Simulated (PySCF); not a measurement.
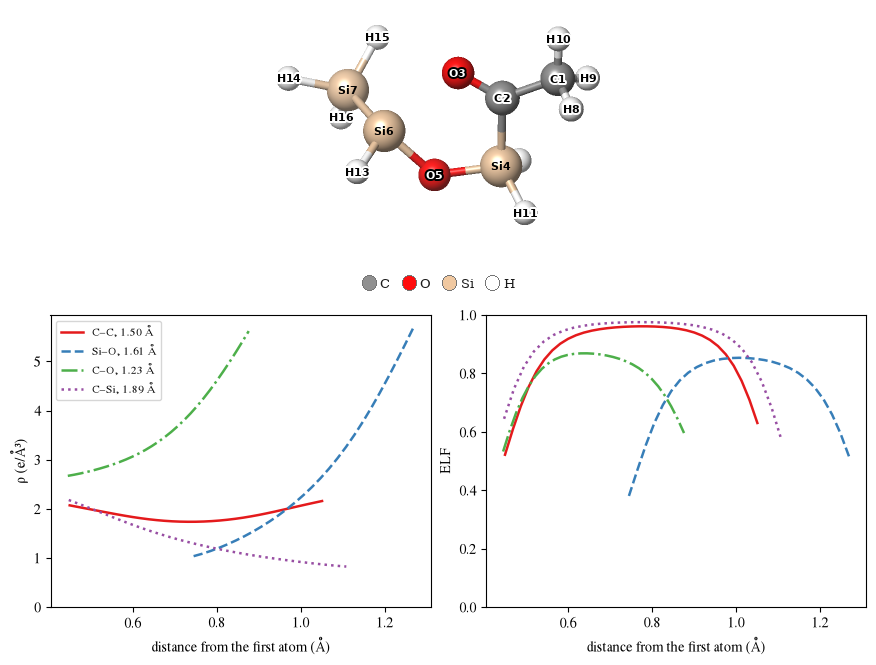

*C2H9O2Si3 (SMILES CC(=O)[SiH2]O[SiH][SiH3]) (doublet). Total electron density and ELF along straight lines between neighbouring atoms. The curves leave out the atomic cores. The structure is drawn too.*

Geometry: GFN2-xTB.

Method: UKS B3LYP, pcH-1 on C H O Si, non-relativistic, mean-field spin-orbit, GIAO in PySCF 2.14.0, density-fitted response routines.

```csv
atom,x (Å),y (Å),z (Å)
C,-2.7230,-0.2583,0.9320
C,-1.3821,-0.1067,0.2738
O,-0.9622,0.9219,-0.2543
Si,-0.2513,-1.6175,0.2640
O,0.8097,-1.0748,-0.8208
Si,1.0118,0.4455,-1.4439
Si,2.6980,1.5714,-0.3248
H,-3.2543,-1.0043,0.3763
H,-2.5791,-0.6379,1.9434
H,-3.3582,0.6198,0.9604
H,-0.8443,-2.8142,-0.2918
H,0.4456,-1.7978,1.5207
H,1.0242,-0.0583,-2.8339
H,3.3090,2.4939,-1.3152
H,2.1064,2.3543,0.7739
H,3.9420,0.9720,0.2287
```

**What kind of bonding do the profiles show?**

C–C (1.50 Å): the density is about 1.7 e/Å³ at the midpoint; the ELF peaks at about 0.95 between the atoms; a shared electron pair.
Si–O (1.61 Å): ρ is about 1.2 e/Å³ halfway; the ELF peaks at about 0.85 between the atoms; a polar covalent bond.
C–O (1.23 Å): ρ at the midpoint is about 3.1 e/Å³; the ELF peaks at about 0.85 between the atoms: a short, strongly polar bond.
C–Si (1.89 Å): ρ at the midpoint is about 0.98 e/Å³; the ELF peaks at about 1 between the atoms; localised, covalent bonding.

Time and hardware: the PySCF run behind this (16 atoms in its input) took 1.8 min of wall time on one thread of Arm Neoverse V2, with a peak memory of 1.1 GiB. The host was shared with other jobs.
